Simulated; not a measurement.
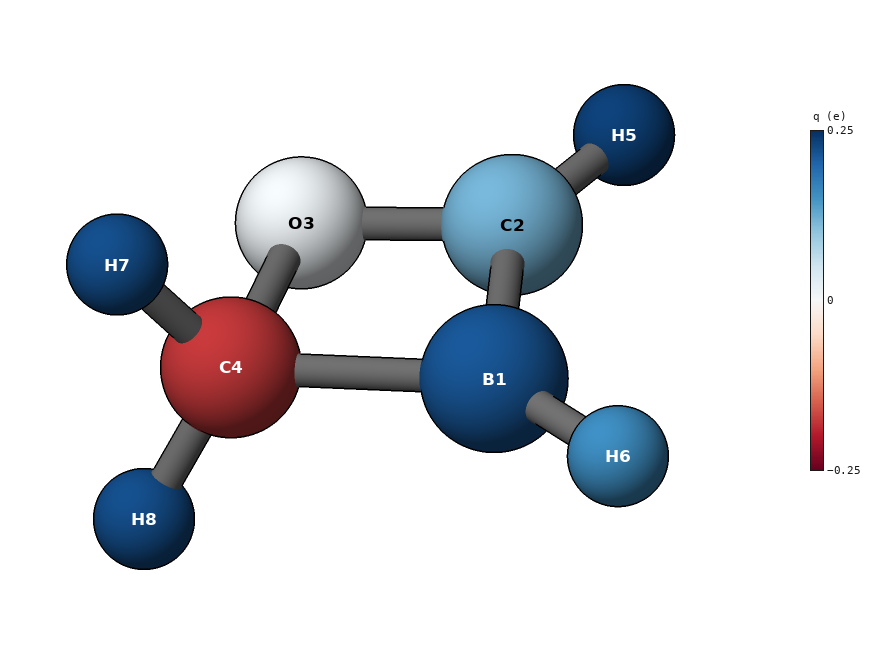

Atoms are coloured by their Mulliken charges. Charge +1, singlet. Computed geometry: PBE0-D4/def2-TZVP optimisation. No frequency run is at hand to confirm it as a minimum. Properties computed with RKS PBE0-D4/def2-TZVP.

Which atom carries the highest charge (most positive or least negative)?

Answer. H5 (0.23 e).

And the lowest?

Answer. C4 (−0.18 e).

Give the Mulliken charges atom by atom.

```tsv
atom	value (e)
B1	0.21
C2	0.12
O3	0.01
C4	−0.18
H5	0.23
H6	0.16
H7	0.22
H8	0.22
```

Mulliken values depend strongly on the basis set and can even reverse the polarity of a bond.

The PBE0-D4/def2-TZVP run behind this (8 atoms in its input) took 17 s (wall time) on 2 threads of Intel Xeon Platinum 8259CL. The host was shared, and the program was a development build.
